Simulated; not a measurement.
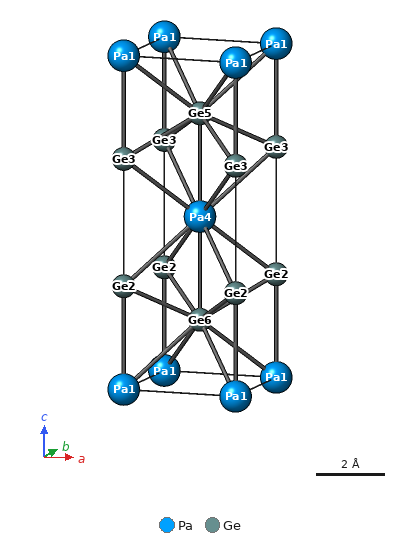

**Figure 1.** The input geometry (ball-and-stick view of the cell of the calculation, set on other vectors, seen slightly off an axis; atoms are numbered from 1 in the order of the input). Near neighbours in the crystal (not all of them lie inside the picture): Pa has 10 Ge at 3.09 to 3.13 Å; Ge has 4 Ge at 2.75 Å and 5 Pa at 3.09 to 3.13 Å.

**Single-point calculation of PaGe$_{2}$**

System: PaGe$_{2}$ (I4/mmm, 6 atoms in the cell).
Method: DFT PBE, scalar-relativistic, plane waves, PAW.

The structure was built on a prototype by a generator; it need not be a known phase. The run did not end well. It belongs to a series of runs on one base structure; here: antiferromagnetic, doubled cell, propagation vector (1/2, 1/2, 1/2). Figures and captions count atoms from 1; the log counts them from 0 in places.

### The input
```yaml
crystal:
  lattice:
    - [0.0, 3.5091848896, 0.0]
    - [3.5091848896, 0.0, 0.0]
    - [3.5091848896, 3.5091848896, -9.9826794982]
  atoms:
    - { symbol: Pa, position: [0.0, 0.0, 0.0], spin: 2.0 }
    - { symbol: Ge, position: [0.3092146357, 0.3092146357, 0.6907853643] }
    - { symbol: Ge, position: [0.6907853643, 0.6907853643, 0.3092146357] }
    - { symbol: Pa, position: [0.0, 0.0, 0.5], spin: -2.0 }
    - { symbol: Ge, position: [0.3092146357, 0.3092146357, 0.1907853643] }
    - { symbol: Ge, position: [0.6907853643, 0.6907853643, 0.8092146357] }
basis:
  ecutwfc: 420
  ecutrho_ratio: 4
kpoints:
  mp_grid: { grid: [14, 14, 7] }
hamiltonian:
  xc: pbe
scf:
  occupations: { method: gaussian, width: 0.05 }
output:
  forces: true
  stress: true
  eigenvalues: true
  populations: true
magnetization:
  spin_polarized: true
```

### What the program printed
```
Pa: projections on atomic orbitals take those of the free atom [Xe 4f14 5d10] 5f2 6s2 6p6 6d1 7s2, of charge +0.00 (hamiltonian.pseudopotentials.projection_atoms); the dataset's partial waves leave at most 6.5e-5 of an orbital's norm unspanned inside its sphere
band count auto-derived: 59 (N_el = 82.0; filled up to band 41; 52 by the electrons, moments and atoms)
Engine: dft, x86_64-unknown-linux-gnu
Pseudopotentials: kind: paw
Pseudopotential: Pa, paw, valence charge 13, recommended cutoff 420 eV (normal), Pa.paw
Pseudopotential: Ge, paw, valence charge 14, recommended cutoff 420 eV (normal), Ge.paw
Functional definition: PBE
  parameter kappa = 0.804
  parameter beta = 0.06672455060314922
  exchange = pbe_x(kappa = kappa, mu = beta*pi^2/3)
  correlation = pbe_c(beta = beta)
Crystal: 6 atoms, lattice volume = 122.930 Å³
Basis set: ecut = 420 eV, 2397 PW (Γ), exchange–correlation on 48×48×150 points (8 copies of the dense FFT grid, shifted against one another)
Bands: 59, of which v1, the nominal top of the filled ones, is band 41 counted from 1 (40 counted from 0)
Symmetry: 16 space group operations
Space group: P4/mmm (ITA 123), of the structure as read, at distance tolerance 5.0e-5 Å
Magnetic group: BNS 123.350 (UNI 1010), of the structure as read, at distance tolerance 5.0e-5 Å
k-points: 144 of 1372
Non-local potential: Pa, projectors of the file, l = 0: 3, l = 1: 2, l = 2: 2, l = 3: 3
Non-local potential: Ge, projectors of the file, l = 0: 2, l = 1: 2, l = 2: 3, l = 3: 1
PAW form: soft (Blöchl's): semilocal exchange-correlation on the pseudo side does not see the compensation charge
PAW one-centre angular grid: Pa, 590 points (default); XC on 64 Gauss nodes
PAW one-centre angular grid: Ge, 590 points (default); XC on 64 Gauss nodes
Initial density: superposition of atomic densities (chi_scale 0.1, normalization cell)
Starting moments: Σ|m| = 4 μB on 2 of 6 sites
Starting magnetic order: antiferromagnet; a translation exchanges its spin sublattices: spin-degenerate at every k-point
Initial wavefunctions: pseudopotential atomic-orbital guess
Functional: x = pbe(κ = 0.804, μ = 0.2195149727645171), c = pbe(β = 0.06672455060314922)
the translation (0, 0, 0.5) carries every atom to within crystal.symmetry.tolerance of an atom of its element with the starting moment reversed, but both spin channels are solved: the dense FFT box has an odd point count along it
iter 1 solved again at ethr=1.53e-3 eV; its pass at ethr=3.10e-3 eV (dr2=1.25e0 eV) is discarded
SCF iter   1: F=—  HF=-44476.922892 eV  |F-HF|=—  |Δ(HF+E_count)|=         —  Δρ=3.15e-2 (↑3.15e-2 ↓3.15e-2)  dr2=1.26e0  dr2_m=8.38e-1  M=-0.000 μB ∫|m|=1.702 μB  β_m=0.30  ethr=1.53e-3  ⟨swp⟩=1.6  Hψ=75355  notcnv=0
Mixer restart at iter 1: flushing history
preconditioner: auto → Kerker (q_TF=auto, 2.550 Å⁻¹)  [metal: Δε(μ)=0.000 eV  Ē_g=17.643 eV  σ=0.050 eV  W_gap=0.01  n_scr=32 (ndim 8)  ℏωp=29.6 eV  f_vac=0.000  D(μ)=9.83/eV (n_scr^D=112)]
spin=Collinear: Kerker preconditioning applied to the charge; magnetization (m = ρ↑ − ρ↓) channel mixes plain (no charge-response kernel on spin).
SCF iter   2: F=—  HF=-44476.774888 eV  |F-HF|=—  |Δ(HF+E_count)|=   1.48e-1  Δρ=2.41e-2 (↑2.41e-2 ↓2.41e-2)  dr2=7.51e-1  dr2_m=4.87e-1  M=0.000 μB ∫|m|=1.491 μB  β_m=0.65  ethr=1.53e-3  ⟨swp⟩=2.0  Hψ=21990  notcnv=0
SCF iter   3: F=—  HF=-44476.579084 eV  |F-HF|=—  |Δ(HF+E_count)|=   1.96e-1  Δρ=3.15e-3 (↑3.15e-3 ↓3.15e-3)  dr2=1.51e-2  dr2_m=7.45e-3  M=-0.000 μB ∫|m|=0.685 μB  β_m=0.61  ethr=9.16e-4  ⟨swp⟩=3.6  Hψ=39572  notcnv=0  defer=20
SCF iter   4: F=—  HF=-44476.577135 eV  |F-HF|=—  |Δ(HF+E_count)|=   1.95e-3  Δρ=1.75e-3 (↑1.75e-3 ↓1.75e-3)  dr2=4.44e-3  dr2_m=2.22e-3  M=-0.000 μB ∫|m|=0.552 μB  β_m=0.80  ethr=1.85e-5  ⟨swp⟩=2.0  Hψ=32353  notcnv=0  defer=1645
SCF iter   5: F=—  HF=-44476.593010 eV  |F-HF|=—  |Δ(HF+E_count)|=   1.59e-2  Δρ=1.23e-3 (↑1.23e-3 ↓1.23e-3)  dr2=3.97e-3  dr2_m=1.05e-3  M=0.000 μB ∫|m|=0.387 μB  β_m=0.90  ethr=5.42e-6  ⟨swp⟩=2.0  Hψ=31356  notcnv=0  defer=2628
SCF iter   6: F=—  HF=-44476.598982 eV  |F-HF|=—  |Δ(HF+E_count)|=   5.97e-3  Δρ=6.52e-4 (↑6.52e-4 ↓6.52e-4)  dr2=3.43e-4  dr2_m=4.29e-4  M=0.000 μB ∫|m|=0.248 μB  β_m=0.95  ethr=4.84e-6  ⟨swp⟩=2.0  Hψ=31362  notcnv=0  defer=2628
SCF iter   7: F=—  HF=-44476.599183 eV  |F-HF|=—  |Δ(HF+E_count)|=   2.01e-4  Δρ=3.87e-4 (↑3.87e-4 ↓3.86e-4)  dr2=5.94e-5  dr2_m=1.59e-4  M=0.000 μB ∫|m|=0.145 μB  β_m=0.98  ethr=4.18e-7  ⟨swp⟩=2.0  Hψ=31251  notcnv=0  defer=2668
SCF iter   8: F=—  HF=-44476.599376 eV  |F-HF|=—  |Δ(HF+E_count)|=   1.93e-4  Δρ=1.36e-4 (↑1.36e-4 ↓1.36e-4)  dr2=2.24e-5  dr2_m=1.75e-5  M=0.000 μB ∫|m|=0.060 μB  β_m=0.99  ethr=7.25e-8  ⟨swp⟩=2.0  Hψ=29064  notcnv=0  defer=2630
SCF iter   9: F=—  HF=-44476.599412 eV  |F-HF|=—  |Δ(HF+E_count)|=   3.61e-5  Δρ=4.44e-5 (↑4.44e-5 ↓4.44e-5)  dr2=8.55e-7  dr2_m=2.01e-6  M=0.000 μB ∫|m|=0.019 μB  β_m=0.99  ethr=2.73e-8  ⟨swp⟩=2.0  Hψ=29062  notcnv=0  defer=2630
SCF iter  10: F=—  HF=-44476.599414 eV  |F-HF|=—  |Δ(HF+E_count)|=   2.27e-6  Δρ=8.52e-6 (↑8.51e-6 ↓8.52e-6)  dr2=5.87e-8  dr2_m=6.68e-8  M=0.000 μB ∫|m|=0.001 μB  β_m=1.00  ethr=1.04e-9  ⟨swp⟩=2.4  Hψ=29483  notcnv=0  defer=2630
iter 11 did not close the SCF: its close was put off for a magnetic moment that had not settled (scf_convergence_deferred on its scf_iter line)
SCF iter  11: F=-44476.599414 eV  HF=-44476.599414 eV  |F-HF|=5.88e-8  |Δ(HF+E_count)|=   1.07e-8  Δρ=3.17e-6 (↑2.76e-6 ↓3.17e-6)  dr2=2.33e-8  dr2_m=5.05e-9  M=0.000 μB ∫|m|=0.002 μB  β_m=0.84  ethr=7.15e-11  ⟨swp⟩=7.1  Hψ=79193  notcnv=0
iter 12 did not close the SCF: its close was put off for a magnetic moment that had not settled (scf_convergence_deferred on its scf_iter line)
SCF iter  12: F=-44476.599414 eV  HF=-44476.599414 eV  |F-HF|=1.46e-9  |Δ(HF+E_count)|=   3.27e-9  Δρ=1.78e-6 (↑1.44e-6 ↓1.78e-6)  dr2=4.66e-9  dr2_m=2.51e-9  M=0.000 μB ∫|m|=0.002 μB  β_m=0.91  ethr=2.84e-11  ⟨swp⟩=2.0  Hψ=48165  notcnv=0
iter 13 did not close the SCF: its close was put off for a magnetic moment that had not settled (scf_convergence_deferred on its scf_iter line)
SCF iter  13: F=-44476.599414 eV  HF=-44476.599414 eV  |F-HF|=5.02e-10  |Δ(HF+E_count)|=   1.49e-8  Δρ=5.27e-7 (↑3.49e-7 ↓5.27e-7)  dr2=5.08e-10  dr2_m=1.66e-10  M=0.000 μB ∫|m|=0.000 μB  β_m=0.87  ethr=5.68e-12  ⟨swp⟩=1.3  Hψ=47481  notcnv=0
SCF iter  14: F=-44476.599414 eV  HF=-44476.599414 eV  |F-HF|=3.20e-10  |Δ(HF+E_count)|=  6.40e-10  Δρ=2.00e-7 (↑2.00e-7 ↓1.57e-7)  dr2=3.22e-10  dr2_m=7.91e-12  M=0.000 μB ∫|m|=0.000 μB  ethr=1.00e-12  ⟨swp⟩=1.0  Hψ=47202  notcnv=0
SCF 1 converged in 14 iterations: F = -44476.599414 eV  dr2 = 3.22e-10
  greatest PAW one-centre occupation: 0.998 electrons in one spin orbital (limit 2), on the Ge atom at site 5 (counted from 0), in its partial waves of l = 2
```

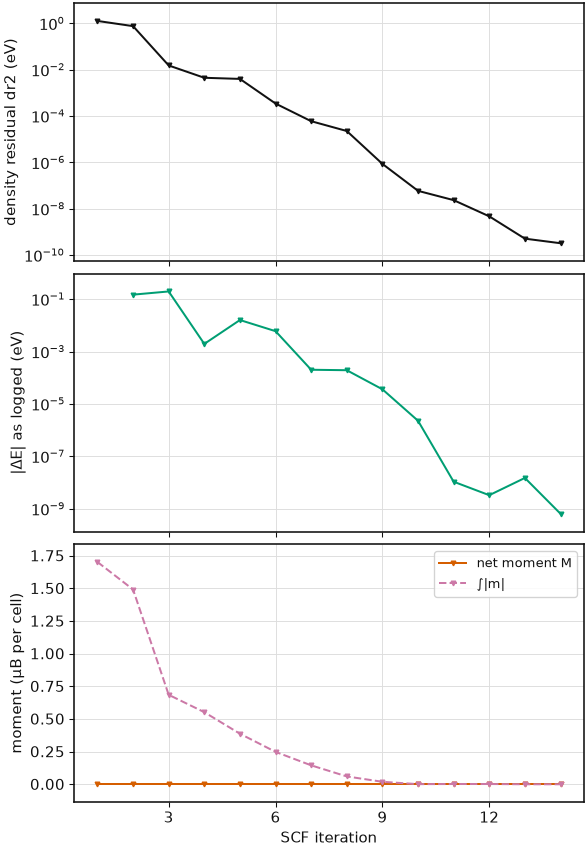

**Figure 2.** Convergence of the self-consistent field: density residual dr2, size of the energy change and magnetic moment against the SCF iteration. The run ended after 14 iterations. The net moment stays at 0.0 μB per cell, and ∫|m| falls to zero.

```
Following the negative reading down, search 1: the free energy F (with its fill's electron-count term) along its direction. At the converged state itself: F - F(close) = -2.619e-10 eV
  point 1 (+, 4.0e-4 eV away): F - F(close) = -5.067e-6 eV
  point 2 (+, 1.6e-3 eV away): F - F(close) = -1.962e-5 eV
Step cancelled. What follows is not a result of the run: it is the report of the last solve that finished, which converged after 14 SCF iterations.
Magnetization: 0.0000 μB (41.0000 up, 41.0000 down)
Absolute magnetization: 0.0001 μB (∫|ρ↑−ρ↓|, with the PAW one-centre terms)
Spin contamination: 0.0000 ħ² per cell (⟨S²⟩ above its minimum at these occupations)
Per-site moments (μB) at R_I (Å): [(4.392913433525443e-5, 1.2733011242926306), (1.3031247502753701e-8, 1.1338036683841692), (1.303124731041531e-8, 1.1338036683841692), (-2.6475952875370262e-5, 1.2733011242926304), (2.2671431927550866e-7, 1.1338036683841692), (2.2671431925463795e-7, 1.1338036683841692)]
Free energy (F): -44476.599414 eV
Harris-Foulkes:  -44476.599414 eV  (|F-HF|=3.20e-10)
Internal energy: -44476.585537 eV  (E = F + TS)
E sigma→0 (E₀):  -44476.592475 eV
Entropy (-TS):   -0.013877 eV (-2.313 meV/atom)
Fermi energy:    14.995534 eV
--- Per-component energies (eV) ---
  E_band       = -230.786887
  E_kinetic    = 942.957800
  E_local      = -9401.671239  (includes V_loc(G=0)·N_el)
  E_nonlocal   = 2046.566529
  E_hartree    = 4122.037555
  E_xc         = -775.559658
  E_vxc        = -619.130948  (∫ρ·V_xc dr)
  E_paw        = -32994.024833  (= ΣΔE_a)
  E_vpaw       = -1443.585203  (= ΣTr[D̂ρ^β])
  E_aug_tail   = 0.001360  (compensation charges beyond the density's cutoff)
  E_ewald      = -8416.893051
  E_smearing   = -0.013877  (= −TS)
  E_closure    = 0.000000  (closes the sum)
  Σ components = -44476.599414   (vs F -44476.599414, Δ=0.00e0)
--- Forces (eV/Å), atoms counted from 1 ---
  atom   1  Pa    -0.00000000     0.00000000     0.00000000
  atom   2  Ge     0.00000000     0.00000000    -0.00040202
  atom   3  Ge     0.00000000     0.00000000     0.00040202
  atom   4  Pa     0.00000000     0.00000000     0.00000000
  atom   5  Ge     0.00000000     0.00000000    -0.00041010
  atom   6  Ge     0.00000000     0.00000000     0.00041010
  max |Σ_I F_I| component: 5.42e-20 eV/Å
--- Stress (GPa, compression-positive) ---
        0.008748       0.000000       0.000000
        0.000000       0.008748       0.000000
        0.000000       0.000000      -0.026100
  P = ⅓ Tr σ = -0.0029 GPa (-0.029 kbar)
--- Band table (eV; the first three rows and the last of 288) ---
  k-point 0 ↑: bands = ["-27.0898", "-27.0890", "-9.3229", "-9.3228", "-9.3014", "-9.3011", "-9.2174", "-9.2174", "-9.2143", "-9.2143", "-9.2022", "-9.2013", "-9.1910", "-9.1906", "-9.1697", "-9.1697", "-9.1643", "-9.1643", "-9.1604", "-9.1566", "-9.1517", "-9.1516", "-4.0079", "-3.7907", "-2.9969", "-2.9969", "-2.9830", "-2.9830", "3.0080", "4.3696", "7.4430", "9.9475", "10.9274", "13.7054", "13.7573", "13.7573", "13.8979", "14.1059", "14.2304", "14.2718", "14.2718", "15.0509", "15.2370", "15.5914", "15.5914", "15.6660", "15.6698", "15.6698", "15.9765", "15.9891", "16.0135", "16.0135", "16.2038", "17.1226", "17.1226", "17.2342", "17.2342", "17.5606", "18.5424"]
  k-point 1 ↑: bands = ["-27.0898", "-27.0891", "-9.3229", "-9.3228", "-9.3014", "-9.3011", "-9.2173", "-9.2173", "-9.2145", "-9.2145", "-9.2022", "-9.2014", "-9.1909", "-9.1907", "-9.1694", "-9.1694", "-9.1646", "-9.1646", "-9.1602", "-9.1567", "-9.1517", "-9.1516", "-3.9978", "-3.8022", "-2.9963", "-2.9963", "-2.9837", "-2.9837", "3.0608", "4.2751", "7.5579", "9.6907", "11.2089", "13.7137", "13.7811", "13.7811", "13.8867", "13.9831", "14.2448", "14.2451", "14.2451", "15.0619", "15.2292", "15.5952", "15.5952", "15.6165", "15.6660", "15.6660", "15.9771", "15.9885", "16.0266", "16.0266", "16.2410", "16.7846", "16.7846", "17.3520", "17.6615", "17.6615", "18.7275"]
  k-point 2 ↑: bands = ["-27.0897", "-27.0892", "-9.3229", "-9.3228", "-9.3014", "-9.3012", "-9.2169", "-9.2169", "-9.2149", "-9.2149", "-9.2022", "-9.2017", "-9.1909", "-9.1907", "-9.1686", "-9.1686", "-9.1653", "-9.1653", "-9.1595", "-9.1571", "-9.1517", "-9.1516", "-3.9691", "-3.8338", "-2.9943", "-2.9943", "-2.9857", "-2.9857", "3.2134", "4.0365", "7.8605", "9.2274", "11.7446", "13.5381", "13.7373", "13.8486", "13.8486", "13.8565", "14.1705", "14.1705", "14.4518", "15.0914", "15.2066", "15.4491", "15.6060", "15.6060", "15.6554", "15.6554", "15.9789", "15.9867", "16.0689", "16.0689", "16.3238", "16.4905", "16.4905", "16.9507", "18.2162", "18.2162", "19.2109"]
  k-point 143 ↓: bands = ["-26.9497", "-26.9497", "-9.2642", "-9.2642", "-9.2565", "-9.2565", "-9.2317", "-9.2317", "-9.2303", "-9.2303", "-9.2120", "-9.2120", "-9.2119", "-9.2119", "-9.1726", "-9.1726", "-9.1705", "-9.1705", "-9.1701", "-9.1701", "-9.1618", "-9.1618", "-4.0707", "-4.0707", "-4.0643", "-4.0643", "-3.4206", "-3.4206", "7.2841", "7.2841", "7.8638", "7.8638", "10.0418", "10.0418", "10.2714", "10.2714", "12.5340", "12.5340", "13.7981", "13.7981", "14.4821", "14.4821", "14.9197", "14.9197", "15.6916", "15.6916", "15.7191", "15.7191", "16.2605", "16.2606", "16.3002", "16.3002", "16.4664", "16.4664", "16.6768", "16.6768", "17.0395", "17.0395", "21.1130"]
End of that report.
Error: SIGTERM received: cancelled by the caller after 3 completed passes of a stage behind a converged SCF
```

### Outcome

| quantity | value |
| --- | --- |
| outcome | stopped at the time limit |
| space group (tolerance 0.01 Å) | I4/mmm (139) |
| hardware | 2 threads of an x86-64 CPU, shared host |
| wall time | 6.6 min (CPU time 12 min) |
| peak memory | 2 GiB |

### What went wrong

The run was cut off by its time limit, so the output is incomplete.
